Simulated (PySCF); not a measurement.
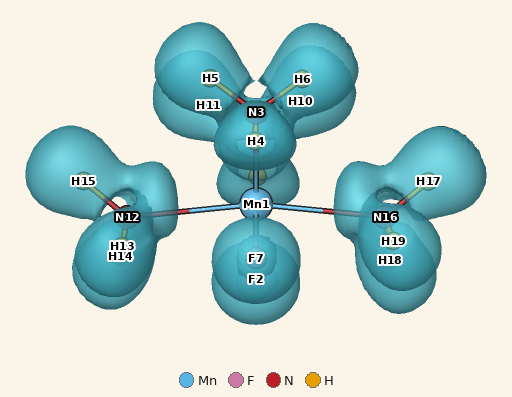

*F$_{2}$H$_{12}$MnN$_{4}$ (SMILES [NH3]->[Mn+](<-[NH3])(<-[NH3])(<-[NH3])([F])[F]) (charge +1, quintet). Isosurface of the ELF at 0.75 (cyan), seen from one side. Only the valence region is drawn (cores and ρ < 0.01 e/Å³ removed).*

Geometry: PBE0-D3(BJ)/def2-SVP.

The calculation used UKS PBE0, IGLO-III on F N, def2-TZVP-core on Mn, pcH-1 on H, non-relativistic, mean-field spin-orbit, GIAO (PySCF).

```xyz
19

Mn    0.2352   -0.0025    0.3115
F    -0.1013   -0.0087    2.0566
N     0.5501    0.0085   -1.7691
H     1.5751    0.0279   -1.7733
H     0.2264    0.8254   -2.2900
H     0.2588   -0.8195   -2.2918
F     2.0110    0.0088    0.3933
N    -1.8588   -0.0081    0.1171
H    -2.1204   -0.0480    1.1074
H    -2.2925   -0.8082   -0.3469
H    -2.2839    0.8345   -0.2742
N     0.3648    2.2996    0.5011
H     1.3827    2.4023    0.5091
H     0.0756    2.4261    1.4737
H    -0.0115    3.0852   -0.0298
N     0.3930   -2.3024    0.4859
H    -0.0655   -3.0859    0.0204
H     0.1971   -2.3930    1.4859
H     1.4012   -2.4485    0.3976
```

### Where are the electrons localised?

The surface consists of two regions wrapped around F (the valence shell of each) and four joined regions spread over several atoms (H, N), in which their bonds and any lone pairs are merged. Profiles from the grid: Mn–F (1.78 Å): the ELF peaks at about 0.85 in the valence shell of F, 0.5 Å from its nucleus, and is about 0.20 at the midpoint. Mn–N (2.10 Å): the ELF peaks at about 0.95 in the valence shell of N, 0.7 Å from its nucleus, and is about 0.30 at the midpoint.

Run time: the PySCF run behind this (19 atoms in its input) took 6.3 min of wall time on one thread of Intel Xeon 6975P-C, with a peak memory of 2 GiB. The host was shared, so the time is rough.
